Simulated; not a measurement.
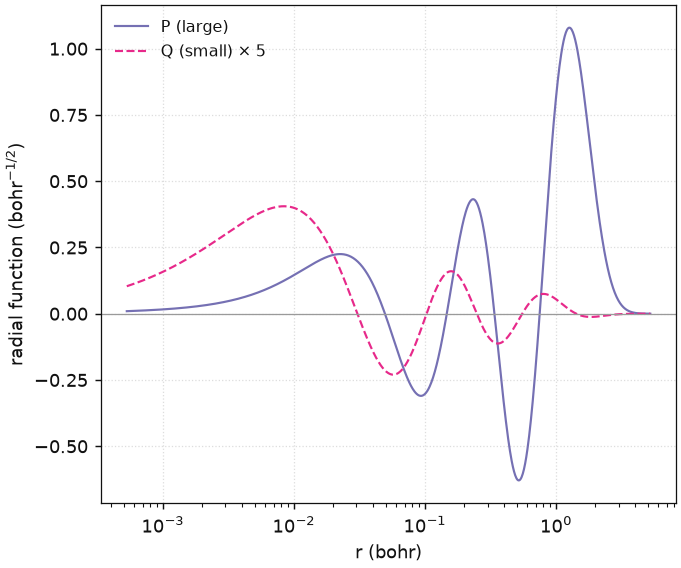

Am¹¹⁺ (Z = 95, 84 electrons); electrons: [Xe] 4f14 5d10 5f2 6s2 6p2 (open shells shared over both j by 2j + 1). All numbers are computed, not measured: Dirac Kohn-Sham, PBEsol, spin-unpolarised, spherical densities, point nucleus (the in-house radial solver).

The plot shows the large and small radial components of one occupied spinor.

Q: Which spinor (n, l, j) is it?

Answer: It is 6p1/2. The spinor has κ = 1: the large component has l = 1 and 4 radial nodes (r = 0.0495, 0.147, 0.339 and 0.751 bohr), the small one has l = 0. The small component carries 0.040 % of the norm; ⟨r⟩ = 1.32 bohr and the eigenvalue is −181.1 eV. The nodes of P give n − l − 1 and its extent picks the shell; Q has as many nodes as P for κ < 0 and one more for κ > 0.

The run behind this needed 0.24 s of wall time on one thread (processor not recorded).
